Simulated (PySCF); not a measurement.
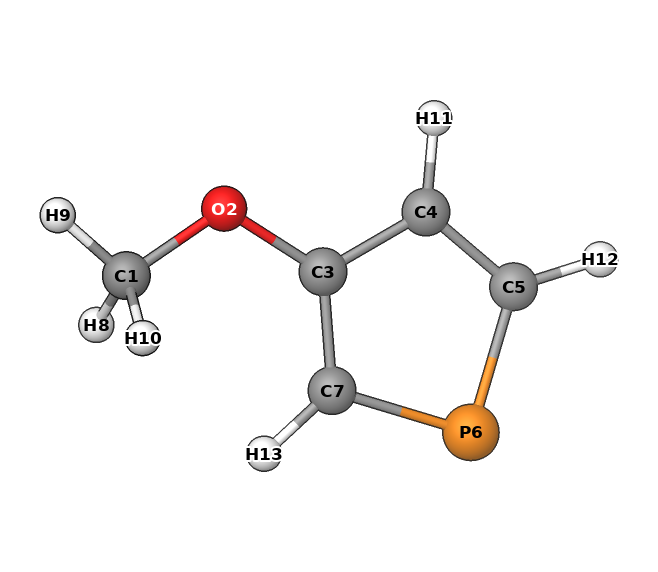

Charge −1, singlet. The geometry was computed by an optimisation with GFN2-xTB. No frequency run is at hand to confirm it as a minimum. Properties computed with B3LYP/pcJ-1 indirect spin-spin coupling, non-relativistic, gas phase (PySCF 2.14.0). Isotopes: 13C, 1H, 17O, 31P.

Give the spin–spin coupling constants of these pairs, with the number of bonds between them: C5/P6, P6/C7, C4/P6, P6/H12, P6/H13, O2/P6, P6/H11.

```csv
pair,bonds apart,J (Hz)
"C5, P6",1,−38.8
"P6, C7",1,−43.8
"C4, P6",2,−1.0
"P6, H12",2,42.6
"P6, H13",2,40.3
"O2, P6",3,6.8
"P6, H11",3,5.5
```

The geometry is semi-empirical. Around P such bond lengths and angles can be off by a tenth of an ångström or more and by several degrees, and values that hang on the shape move with them.

The B3LYP/pcJ-1 indirect spin-spin coupling run behind this (13 atoms in its input) took 2.1 min (wall time) on one thread (processor not recorded).
